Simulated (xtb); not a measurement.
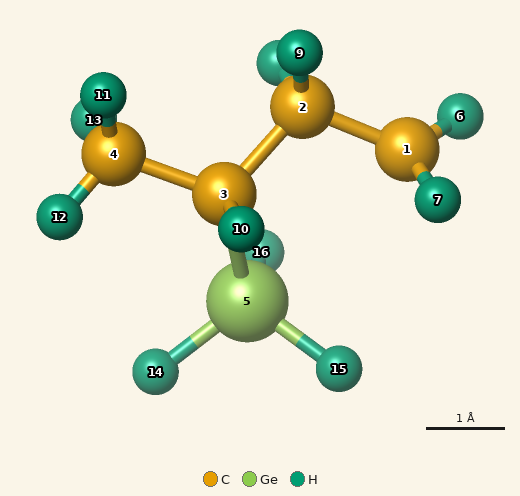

Figure 1. The input geometry (ball-and-stick view, seen at a tilt; atoms are numbered from 1 in the order of the input). Sticks mark near contacts. Bond lengths as drawn: C–C 1.47 to 1.54 Å, C–Ge 1.99 Å, C–H 1.07 to 1.10 Å and Ge–H 1.49 to 1.50 Å.

**Run report: C$_{4}$H$_{11}$Ge (charge +1), energy and gradient calculation**

The run: energy and gradient calculation of C$_{4}$H$_{11}$Ge, charge +1. Method and program: GFN0-xTB (xtb 6.7.1).

The geometry is that of the parent species in another charge or spin state. The geometry comes from this level: GFN2-xTB.

Input (struc.tmol):
```
$coord
     -0.813867247354      3.573434307145      1.354215535429  c
      0.940441103181      1.434150950501      1.629643118094  c
      0.845633543509     -0.251182396485     -0.731248421185  c
      2.391164951795     -2.649736177428     -0.380628636022  c
     -2.777519457975     -0.963193405722     -1.472266726435  ge
     -1.873115431990      4.268324397692      2.938807582712  h
     -0.662840335474      4.763999560182     -0.286123432530  h
      0.440873104875      0.314450427138      3.290995840558  h
      2.894871450314      2.098370786046      1.897228337341  h
      1.627810083753      0.818327001008     -2.318939619312  h
      4.359220224287     -2.204176551763      0.033164693487  h
      2.329125243124     -3.797990462534     -2.087372580000  h
      1.643551502371     -3.771458707744      1.175220676905  h
     -3.034994642455     -3.199665376955     -3.200553548234  h
     -4.120623403791      1.179000129154     -2.729161366446  h
     -4.189730688169     -1.612654480233      0.886999648377  h
$end
```

Hardware: 1 thread of Intel Xeon (Sapphire Rapids), 256 GiB of memory available, shared host.

Launch command:
```bash
xtb struc.tmol --grad --gfn 0 --json -c 1 > struc.out 2> xtb.err
```

Output:
```
* xtb version 6.7.1
   ID    Z sym.   atoms
    1    6 c      1-4
    2   32 ge     5
    3    1 h      6-16

           -------------------------------------------------
          |                Calculation Setup                |
           -------------------------------------------------

          program call               : xtb struc.tmol --grad --gfn 0 --json -c 1
          coordinate file            : struc.tmol
          omp threads                :                     1

           -------------------------------------------------
          |                 G F N 0 - x T B                 |
           -------------------------------------------------

      * Hamiltonian:
        H0-scaling (s, p, d)           2.000000    2.486800    2.270000
        zeta-weighting                 1.000000
      * Dispersion:
        s8                             2.850000
        a1                             0.800000
        a2                             4.600000
        s9                             0.000000
      * Repulsion:
        kExp                           1.500000
        rExp                           1.000000
      * Coulomb:
        alpha                          0.000000
        third order                    atomic
        anisotropic                    false
      * Polar bond correction:
        rad-shift                      0.053700
        strength                      -0.012900
        en-exp                         3.484700
        en-scale                       0.509700

          ...................................................
          :                      SETUP                      :
          :.................................................:
          :  # basis functions                  48          :
          :  # atomic orbitals                  47          :
          :  # shells                           33          :
          :  # electrons                        30          :
          :  electronic temp.          300.0000000     K    :
          :  accuracy                    1.0000000          :
          :  -> integral cutoff          0.2500000E+02      :
          :  -> integral neglect         0.1000000E-07      :
          ...................................................
  Checking positiv definite overlap ...  done.

         #    Occupation            Energy/Eh            Energy/eV
      -------------------------------------------------------------
         1        2.0000           -0.6497626             -17.6809
       ...           ...                  ...                  ...
         9        2.0000           -0.5276173             -14.3572
        10        2.0000           -0.5104131             -13.8890
        11        2.0000           -0.5026192             -13.6770
        12        2.0000           -0.4991155             -13.5816
        13        2.0000           -0.4879419             -13.2776
        14        2.0000           -0.4808299             -13.0840
        15        2.0000           -0.4433332             -12.0637 (HOMO)
        16                         -0.3646864              -9.9236 (LUMO)
        17                         -0.1713549              -4.6628
        18                         -0.1610212              -4.3816
        19                         -0.1507673              -4.1026
        20                         -0.1385615              -3.7705
       ...                                ...                  ...
        47                          1.6015844              43.5813
      -------------------------------------------------------------
                  HL-Gap            0.0786467 Eh            2.1401 eV
             Fermi-level            0.0000000 Eh            0.0000 eV

 EHT (total)                   0 d,  0 h,  0 min,  0.005 sec
 EHT setup                      ...        0 min,  0.000 sec (  2.207%)
 Coordination number            ...        0 min,  0.000 sec (  1.131%)
 EEQ model density              ...        0 min,  0.000 sec (  1.118%)
 D4 Dispersion                  ...        0 min,  0.000 sec (  3.736%)
 Integral evaluation            ...        0 min,  0.001 sec ( 28.021%)
 Cholesky factorization         ...        0 min,  0.000 sec (  1.052%)
 Zeroth order Hamiltonian       ...        0 min,  0.001 sec ( 11.021%)
 Gradient calculation           ...        0 min,  0.002 sec ( 48.907%)

         :::::::::::::::::::::::::::::::::::::::::::::::::::::
         ::                     SUMMARY                     ::
         :::::::::::::::::::::::::::::::::::::::::::::::::::::
         :: total energy             -14.912016039307 Eh    ::
         :: gradient norm              0.050714823610 Eh/a0 ::
         :: HOMO-LUMO gap              2.140086947385 eV    ::
         ::.................................................::
         :: H0 energy                -16.377848040572 Eh    ::
         :: repulsion energy           0.233625491124 Eh    ::
         :: electrostat energy         1.236165446007 Eh    ::
         :: -> Gsolv                   0.000000000000 Eh    ::
         ::    -> Gsasa                0.000000000000 Eh    ::
         ::    -> Gshift               0.000000000000 Eh    ::
         :: dispersion energy         -0.003958935866 Eh    ::
         :: short-range corr.          0.000000000000 Eh    ::
         :: add. restraining           0.000000000000 Eh    ::
         :: total charge               1.000000000000 e     ::
         :::::::::::::::::::::::::::::::::::::::::::::::::::::

           -------------------------------------------------
          |                Property Printout                |
           -------------------------------------------------

    * Orbital Energies and Occupations

         #    Occupation            Energy/Eh            Energy/eV
      -------------------------------------------------------------
         1        2.0000           -0.6497626             -17.6809
       ...           ...                  ...                  ...
         3        2.0000           -0.6269282             -17.0596
         4        2.0000           -0.6057811             -16.4841
         5        2.0000           -0.5895981             -16.0438
         6        2.0000           -0.5534550             -15.0603
         7        2.0000           -0.5444801             -14.8161
         8        2.0000           -0.5355112             -14.5720
         9        2.0000           -0.5276173             -14.3572
        10        2.0000           -0.5104131             -13.8890
        11        2.0000           -0.5026192             -13.6770
        12        2.0000           -0.4991155             -13.5816
        13        2.0000           -0.4879419             -13.2776
        14        2.0000           -0.4808299             -13.0840
        15        2.0000           -0.4433332             -12.0637 (HOMO)
        16                         -0.3646864              -9.9236 (LUMO)
        17                         -0.1713549              -4.6628
        18                         -0.1610212              -4.3816
        19                         -0.1507673              -4.1026
        20                         -0.1385615              -3.7705
        21                         -0.1263482              -3.4381
        22                         -0.1153552              -3.1390
        23                         -0.1087051              -2.9580
        24                         -0.1038830              -2.8268
        25                         -0.1032392              -2.8093
        26                         -0.0961016              -2.6151
       ...                                ...                  ...
        47                          1.6015844              43.5813
      -------------------------------------------------------------
                  HL-Gap            0.0786467 Eh            2.1401 eV
             Fermi-level            0.0000000 Eh            0.0000 eV

     #   Z          covCN         q      C6AA      α(0)
     1   6 c        2.844    -0.425    42.895    10.700
     2   6 c        3.838    -0.028    23.561     6.991
     3   6 c        3.762    -0.236    28.265     7.670
     4   6 c        3.769    -0.385    32.273     8.194
     5  32 ge       3.758     0.637   173.708    23.503
     6   1 h        0.926     0.256     0.855     1.446
     7   1 h        0.926     0.239     0.919     1.499
     8   1 h        0.924     0.131     1.527     1.932
     9   1 h        0.923     0.153     1.370     1.830
    10   1 h        0.924     0.164     1.299     1.782
    11   1 h        0.925     0.213     1.036     1.592
    12   1 h        0.925     0.198     1.109     1.647
    13   1 h        0.925     0.189     1.155     1.681
    14   1 h        0.937    -0.034     3.710     3.011
    15   1 h        0.939    -0.036     3.752     3.028
    16   1 h        0.939    -0.037     3.793     3.045

 Mol. C6AA /au·bohr⁶  :       2479.900287
 Mol. C8AA /au·bohr⁸  :      87482.626283
 Mol. α(0) /au        :         79.549982

Wiberg/Mayer (AO) data.
largest (>0.10) Wiberg bond orders for each atom

 ---------------------------------------------------------------------------
     #   Z sym  total        # sym  WBO       # sym  WBO       # sym  WBO
 ---------------------------------------------------------------------------
     1   6 c    3.256 --     2 c    1.142     6 h    0.982     7 h    0.976
     2   6 c    3.988 --     1 c    1.142     8 h    0.960     3 c    0.945
                             9 h    0.911
     3   6 c    3.968 --     4 c    1.010    10 h    0.947     2 c    0.945
                             5 ge   0.941
     4   6 c    3.977 --     3 c    1.010    11 h    0.979    13 h    0.968
                            12 h    0.966
     5  32 ge   3.835 --     3 c    0.941    16 h    0.908    15 h    0.907
                            14 h    0.906
     6   1 h    0.988 --     1 c    0.982
     7   1 h    0.983 --     1 c    0.976
     8   1 h    0.978 --     2 c    0.960
     9   1 h    0.981 --     2 c    0.911
    10   1 h    0.981 --     3 c    0.947
    11   1 h    0.981 --     4 c    0.979
    12   1 h    0.980 --     4 c    0.966
    13   1 h    0.979 --     4 c    0.968
    14   1 h    0.967 --     5 ge   0.906
    15   1 h    0.971 --     5 ge   0.907
    16   1 h    0.968 --     5 ge   0.908
 ---------------------------------------------------------------------------

Topologies differ in total number of bonds
Writing topology from bond orders to xtbtopo.mol

 dipole moment from electron density (au)
     X       Y       Z
  -0.1442   3.3012   1.4029  total (Debye):    9.124

           -------------------------------------------------
          | TOTAL ENERGY              -14.912016039307 Eh   |
          | GRADIENT NORM               0.050714823610 Eh/α |
          | HOMO-LUMO GAP               2.140086947385 eV   |
           -------------------------------------------------

------------------------------------------------------------------------
------------------------------------------------------------------------
 total:
 *  cpu-time:     0 d,  0 h,  0 min,  0.017 sec
 * ratio c/w:     1.000 speedup
 SCF:
 *  cpu-time:     0 d,  0 h,  0 min,  0.005 sec
 * ratio c/w:     1.000 speedup
```

Standard error:
```
normal termination of xtb
```

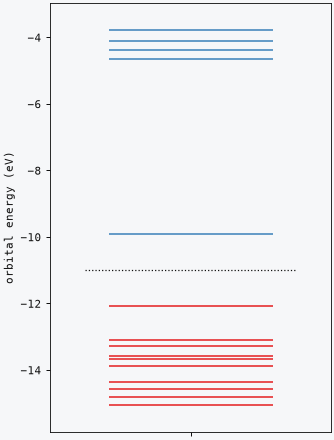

Figure 2. Orbital energies near the frontier; the dotted line parts filled from empty levels, and levels within 0.02 eV of each other stand side by side. Highest filled −12.06 eV, lowest empty −9.92 eV, 2.14 eV apart.

Results in brief:

- outcome: converged
- electrons treated: 30
- total energy: −14.912016 hartree
- dispersion energy: −0.003959 hartree
- basis functions: 48
- largest force: 2.036 eV/Å
- HOMO: −12.06 eV
- LUMO: −9.92 eV
- peak memory: 0.068 GiB
